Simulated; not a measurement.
# Calculations on Si2H5OF3

**1. Relaxation**

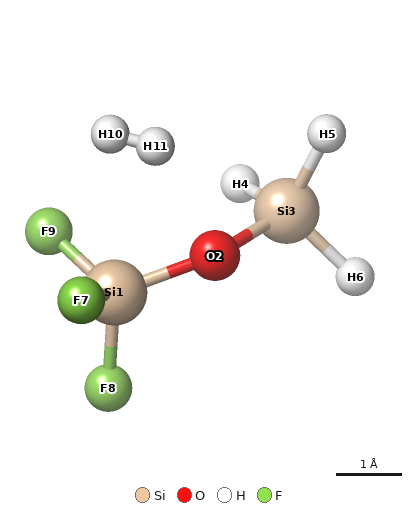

This is the input geometry for a relaxation of Si2H5OF3. The picture is a ball-and-stick view, seen at a tilt.

The run was meant to prepare an end point of a later path (reaction) calculation, from a guessed geometry; whether the relaxed structure still is that end point isn't judged here.

These are results of an electronic-structure code, RKS PBE/def2-SVP, not measurements.

Input
```yaml
crystal:
  periodic: [false, false, false]
  atoms:
    - { symbol: Si, position_ang: [-0.132886, 0.151687, 0.060937] }
    - { symbol: O, position_ang: [-0.279607, 0.117003, 1.70786] }
    - { symbol: Si, position_ang: [-1.383144, -0.332435, 2.911088] }
    - { symbol: H, position_ang: [-2.482785, -1.150964, 2.296873] }
    - { symbol: H, position_ang: [-0.645969, -1.139816, 3.936442] }
    - { symbol: H, position_ang: [-1.942037, 0.908957, 3.538979] }
    - { symbol: F, position_ang: [1.408089, 0.331433, -0.361424] }
    - { symbol: F, position_ang: [-0.944477, 1.396705, -0.56484] }
    - { symbol: F, position_ang: [-0.721866, -1.184831, -0.622763] }
    - { symbol: H, position_ang: [1.232785, -1.983202, 0.895422] }
    - { symbol: H, position_ang: [1.128996, -1.583239, 1.485328] }
basis:
  gaussian: { orbitals: def2-SVP }
hamiltonian:
  xc: pbe
relax:
  f_tol: 0.03
  max_steps: 50
output:
  orbitals: {}
```

Command:
```bash
dft run input.yaml --threads 4 --pin off --max-ram 5120MiB --backend cpu --events-out ev --progress --plain --runs-dir out
```

Question: Predict the outcome.

Answer: The largest move after the best rigid fit is that of H11, 1.63 Å. By element the largest moves are H 1.63 Å, F 1.07 Å, O 0.81 Å, Si 0.40 Å. Some distances before and after: H10–H11 0.720 → 0.769 Å, Si1–O2 1.654 → 1.623 Å, Si1–F9 1.613 → 1.617 Å. Among the angles between lasting bonds that change: Si1–O2–Si3 140.4° → 146.0°. Among other motions, groups turn about O2–Si3 by about 65°, Si1–O2 by about 35°. Over 28 accepted moves (34 points after the start) the energy falls by 5.36 kcal/mol. The largest force component goes from 1.5 to 0.011 eV/Å. The line search rejected the trial steps at points 5, 7, 15, 20, 21, 30 of the run, counted from 0. The forces were under the threshold at step 22 (counted from 0), but the run went on from there.

History of the run:

```csv
step,"E − E(0), kcal/mol","largest force component, eV/Å",note
0,0.00,1.4857,
1,-3.10,0.5060,
2,-4.17,0.2556,
3,-4.58,0.0714,
4,-4.69,0.1360,
5,-4.52,0.7877,rejected
6,-4.78,0.0385,
7,-4.68,0.4885,rejected
8,-4.83,0.0403,
9,-4.88,0.1241,
10,-4.88,0.2920,
11,-4.95,0.1430,
13,-5.03,0.0629,
14,-5.03,0.0616,
15,-4.59,0.9027,rejected
16,-5.05,0.0313,
18,-5.13,0.0994,
19,-5.18,0.0998,
20,-5.12,0.3998,rejected
21,-5.03,0.3667,rejected
23,-5.24,0.1057,
24,-5.24,0.2344,
25,-5.28,0.0734,
26,-5.30,0.0164,
28,-5.33,0.0453,
29,-5.34,0.0238,
30,-5.33,0.1333,rejected
31,-5.35,0.0378,
33,-5.36,0.0361,
34,-5.36,0.0115,
```

The structure at the end:

```xyz
11

Si   -0.2306    0.5380    0.0139
O    -0.8271    0.6785    1.5162
Si   -1.4165   -0.1422    2.8721
H    -2.5442   -1.0445    2.4617
H    -0.3118   -0.9512    3.4858
H    -1.9008    0.8981    3.8339
F     1.1526    1.3473   -0.1265
F    -1.2625    1.1239   -1.0734
F     0.0542   -1.0082   -0.3631
H     1.1118   -2.7259    1.0615
H     1.4121   -3.1825    1.6019
```

After the run, drawn alike:

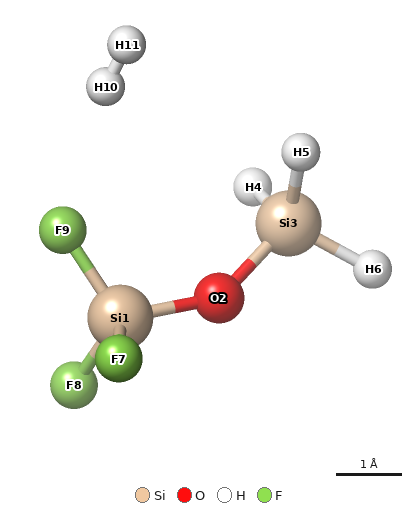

Limits of the set-up: the start holds two separate molecules, 2.2 Å apart at their closest, whose relative position is a soft coordinate and is computed without a dispersion correction.

**2. Relaxation**

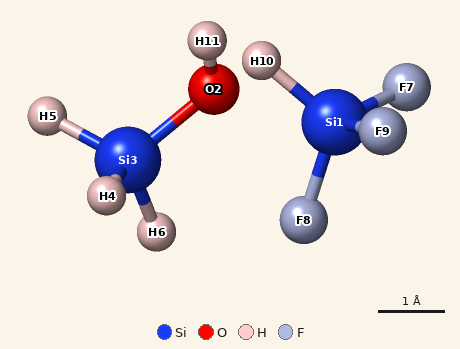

Si$_{2}$H$_{5}$OF$_{3}$, before the relaxation. The picture is a ball-and-stick view, seen from a free direction.

The run was meant to prepare an end point of a later path (reaction) calculation, from a guessed geometry; whether the relaxed structure still is that end point isn't judged here.

Level of theory: RKS PBE/def2-SVP.

The input:
```yaml
crystal:
  periodic: [false, false, false]
  atoms:
    - { symbol: Si, position_ang: [0.075927, -0.447686, -0.488014] }
    - { symbol: O, position_ang: [0.286134, -0.156014, 2.368283] }
    - { symbol: Si, position_ang: [-1.194846, -0.283228, 3.191138] }
    - { symbol: H, position_ang: [-2.171796, -1.148257, 2.437007] }
    - { symbol: H, position_ang: [-1.002724, -0.864939, 4.567559] }
    - { symbol: H, position_ang: [-1.705067, 1.118106, 3.302344] }
    - { symbol: F, position_ang: [1.293398, 0.612501, -0.505304] }
    - { symbol: F, position_ang: [-1.302238, 0.313636, -0.11052] }
    - { symbol: F, position_ang: [-0.110314, -1.001909, -1.999142] }
    - { symbol: H, position_ang: [0.362401, -1.590693, 0.386844] }
    - { symbol: H, position_ang: [0.706227, -1.020218, 2.133706] }
basis:
  gaussian: { orbitals: def2-SVP }
hamiltonian:
  xc: pbe
relax:
  f_tol: 0.03
  max_steps: 50
```

Launched with:
```bash
dft run input.yaml --threads 4 --pin off --max-ram 5120MiB --backend cpu --events-out ev --progress --plain --runs-dir out
```

What does the optimiser find from here?

Answer. H11 moves most after the best rigid fit: 0.90 Å. By element the largest moves are H 0.90 Å, O 0.63 Å, F 0.61 Å, Si 0.15 Å. Some distances before and after: Si1–O2 2.879 → 2.570 Å, Si1–F7 1.614 → 1.631 Å, O2–H11 0.989 → 0.976 Å, Si3–H4 1.507 → 1.496 Å. Among the angles between lasting bonds that change: O2–Si3–H6 105.3° → 112.0°, O2–Si3–H4 111.4° → 105.2°, F7–Si1–F9 107.5° → 103.5°. Among other motions, groups turn about O2–Si3 by about 130°. Over 18 accepted moves (21 points after the start) the energy falls by 5.43 kcal/mol. The largest force component goes from 0.62 to 0.027 eV/Å. The line search rejected the trial steps at points 5, 13, 18 of the run, counted from 0.

Final geometry:

```xyz
11

Si    0.0337   -0.5766   -0.4183
O     0.1294   -0.7238    2.1456
Si   -1.2013   -0.3231    3.1338
H    -2.2986   -1.2460    2.7085
H    -0.8497   -0.5640    4.5774
H    -1.6098    1.1140    2.9722
F     1.2948    0.3480    0.0446
F    -1.3721    0.1132    0.0250
F     0.0374   -0.4409   -2.0378
H     0.1580   -2.0153   -0.1172
H     0.9152   -0.1541    2.2500
```

After the run, drawn alike:

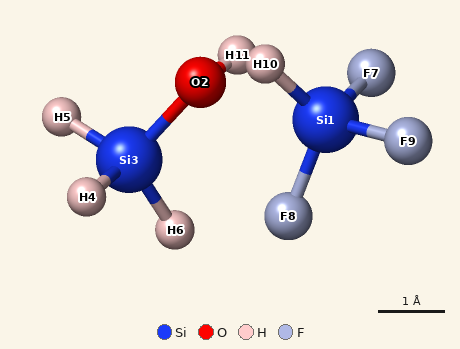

**3. Path**

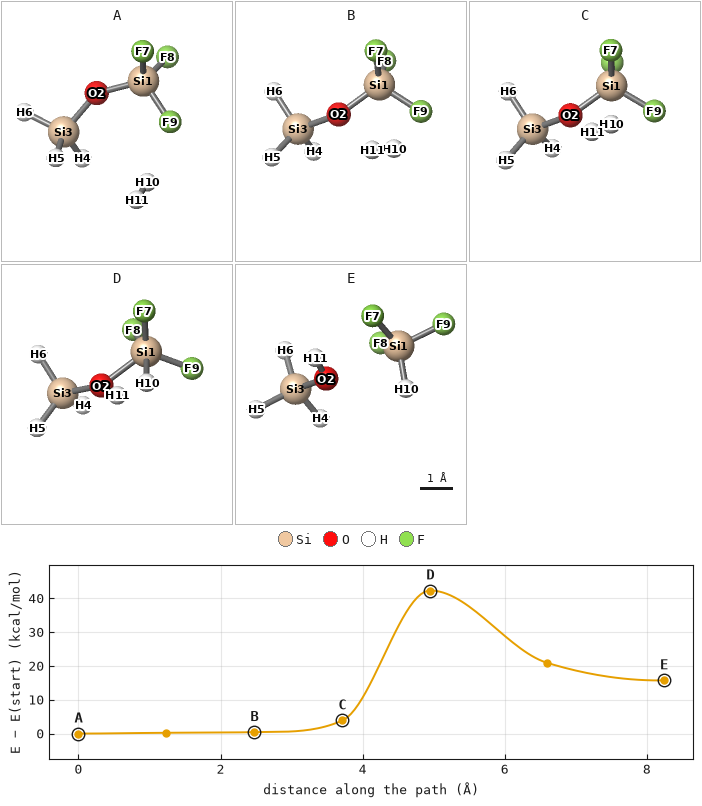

A nudged-elastic-band calculation for Si$_{2}$H$_{5}$OF$_{3}$, made up at the start of Si2H3OF3 and H$_{2}$. Images are numbered from 0 (start) to 6 (end). Frames A to E are images 0, 2, 3, 4, 6. The picture is a ball-and-stick view, seen at a tilt.

Method: RKS PBE/def2-SVP. Settings: 5 movable images; climbing image; force threshold 0.03 eV/Å; iteration limit 60; starting path through a guess of the saddle point.

Q: Describe the mechanism and the energy profile.

A: Breaking: H10–H11 (0.77 → 1.15 at the top → 3.11 Å), Si1–O2 (1.62 → 1.82 at the top → 2.57 Å). Forming: O2–H11 (4.46 → 1.15 at the top → 0.98 Å), Si1–H10 (3.68 → 1.68 at the top → 1.48 Å). The energy climbs by 42.3 kcal/mol to image 4 and then falls by 26.6 kcal/mol, so the end point sits at +15.7 kcal/mol. The band is converged. At the top, the vibrational analysis gives one imaginary mode (1089i cm⁻¹), as a transition state must have.

Limits of the set-up: the start holds two separate molecules, 2.5 Å apart at their closest, whose relative position is a soft coordinate and is computed without a dispersion correction.

The run took 2.2 min on 4 threads of Arm Neoverse V2, on a shared host, peak memory 0.17 GiB.
